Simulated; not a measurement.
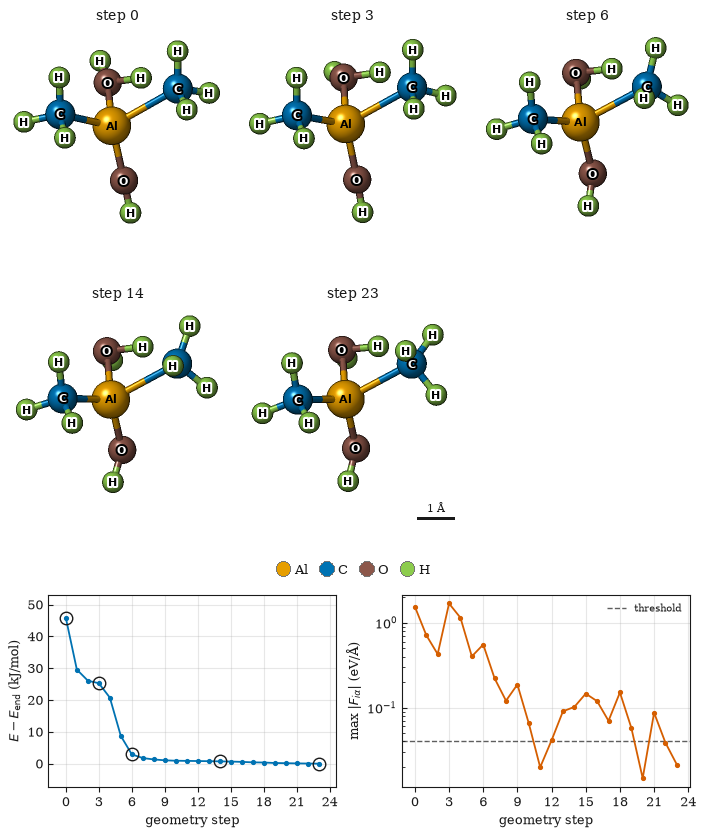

Frames of a constrained relaxation of C2H9AlO2, marked on the history of the run. Style: ball-and-stick. Shown at a tilt.

The reaction that was planned forms Al1–O6, C2–H5 and breaks Al1–C2, H5–O6 (atoms numbered from 1 in input order).

The calculation used an electronic-structure code, RKS PBE0-D4/def2-SVP. Settings: held fixed: the distance between atoms 1 (Al) and 6 (O), the distance between atoms 2 (C) and 5 (H), the distance between atoms 1 (Al) and 2 (C), the distance between atoms 5 (H) and 6 (O), counting from 1; force threshold 0.04 eV/Å; at most 150 steps.

**Describe the path.**

An H atom moves most after the best rigid fit: 1.12 Å. Largest moves by element: H 1.12 Å, O 0.57 Å, C 0.22 Å, Al 0.14 Å. Some distances before and after: Al–O 1.649 → 1.725 Å, Al–C 1.995 → 1.950 Å, C–H 1.093 → 1.109 Å, H–O 0.944 → 0.957 Å. Among the angles between lasting bonds that change: Al–O–H 171.1° → 116.8°, Al–O–H 175.7° → 125.9°, Al–C–H 119.2° → 100.1°. Among other motions, torsion angles change about Al–C by about 75°. Over 23 geometry steps the energy falls by 45.8 kJ/mol. The largest force component left free by the constraints goes from 1.5 to 0.021 eV/Å. The forces were under the threshold at step 11 (counted from 0), but the run went on from there. From step 0 to 3: an H atom moves most (0.32 Å), energy −20.5 kJ/mol. From step 3 to 6: an H atom moves most (0.40 Å), energy −22.4 kJ/mol. From step 6 to 14: an H atom moves most (0.29 Å), energy −2.20 kJ/mol. From step 14 to 23: H atoms move most (0.43 Å), energy −0.72 kJ/mol.

| step | E − E(0), kJ/mol | largest force component, eV/Å |
| --- | --- | --- |
| 0 | 0.00 | 1.5459 |
| 1 | -16.21 | 0.7145 |
| 2 | -19.68 | 0.4272 |
| 3 | -20.50 | 1.6858 |
| 4 | -25.00 | 1.1447 |
| 5 | -37.07 | 0.4016 |
| 6 | -42.86 | 0.5538 |
| 7 | -44.02 | 0.2210 |
| 8 | -44.46 | 0.1207 |
| 9 | -44.73 | 0.1873 |
| 10 | -44.86 | 0.0653 |
| 11 | -44.91 | 0.0199 |
| 12 | -44.96 | 0.0412 |
| 13 | -45.00 | 0.0906 |
| 14 | -45.06 | 0.1020 |
| 15 | -45.12 | 0.1463 |
| 16 | -45.22 | 0.1192 |
| 17 | -45.37 | 0.0699 |
| 18 | -45.42 | 0.1510 |
| 19 | -45.57 | 0.0580 |
| 20 | -45.64 | 0.0147 |
| 21 | -45.69 | 0.0871 |
| 22 | -45.74 | 0.0385 |
| 23 | -45.78 | 0.0213 |

The PBE0-D4/def2-SVP run behind this (14 atoms in its input) needed 98 s on 8 threads of Intel Xeon at 2.5 GHz. Launch command: `dft run in.yaml --threads 8 --pin off --events-out ev --progress --plain --max-ram 19148MiB`. The host was shared with other jobs. The program was a development build.
